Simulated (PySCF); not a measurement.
The calculation's input:

```
{"job": {"kind": "nmr", "xc": "PBE0", "basis": "pcSseg-1"}, "charge": 0, "multiplicity": 1}
C      0.994858    -2.116700    -1.199225
C      0.463098    -1.162404    -0.698736
C     -0.130456    -0.004073    -0.128799
N      0.343014     1.163792    -0.182394
Si     1.742971     1.888969    -0.862481
C     -1.421902    -0.223772     0.636143
C     -1.112745    -1.065038     1.885999
O     -2.007825     1.000262     0.973951
H      1.450970    -2.958338    -1.631408
H      2.414392     2.448716     0.309464
H      2.651795     1.012811    -1.607040
H      1.178885     2.916247    -1.734302
H     -2.128245    -0.778754     0.000916
H     -0.712514    -2.034181     1.599723
H     -2.027757    -1.203973     2.454978
H     -0.388715    -0.546166     2.510793
H     -1.316823     1.674633     0.855786
```

Run with:

```sh
OMP_NUM_THREADS=1 python probes_run.py task.json out
```

Geometry: GFN2-xTB.

Computed with PySCF, PBE0/pcSseg-1, SCF density, gas phase, non-relativistic.

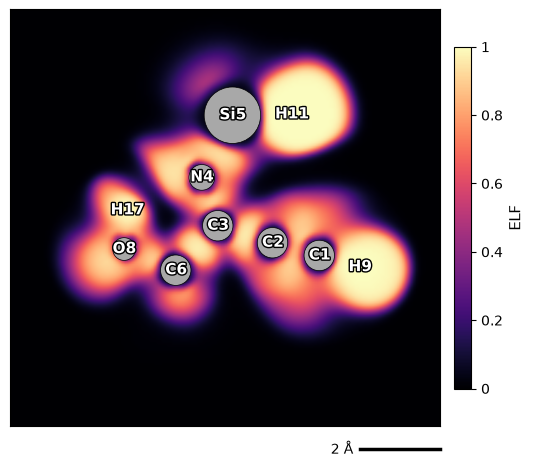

C5H9NOSi. ELF on the plane of atoms C2, C3 and N4. Grey discs cover the atomic cores.

What does the map show?

- The section cuts through C, N, Si, O and H sites.
- C–C (1.20 Å): the ELF peaks at about 0.85 between the atoms; a short, multiple covalent bond.
- C–N (1.26 Å): the ELF peaks at about 0.90 between the atoms (a short, multiple covalent bond).
- C–O (1.40 Å): the ELF peaks at about 0.90 between the atoms, as expected for a shared but strongly polarised pair.
- Si–N (1.72 Å): the ELF peaks at about 0.90 between the atoms: a polar covalent bond.
- O–H (0.97 Å): the ELF climbs to about 1 towards the hydrogen, as it does in any bond to H (a covalent bond by its length).
- The ELF also peaks beside O8 and N4, away from the bonds: lone-pair regions.

Cost: the PBE0/pcSseg-1 NMR shielding run behind this (17 atoms in its input) took 71 s of wall time on one thread of Arm Neoverse N1, with a peak memory of 0.85 GiB. The host was shared with other jobs.
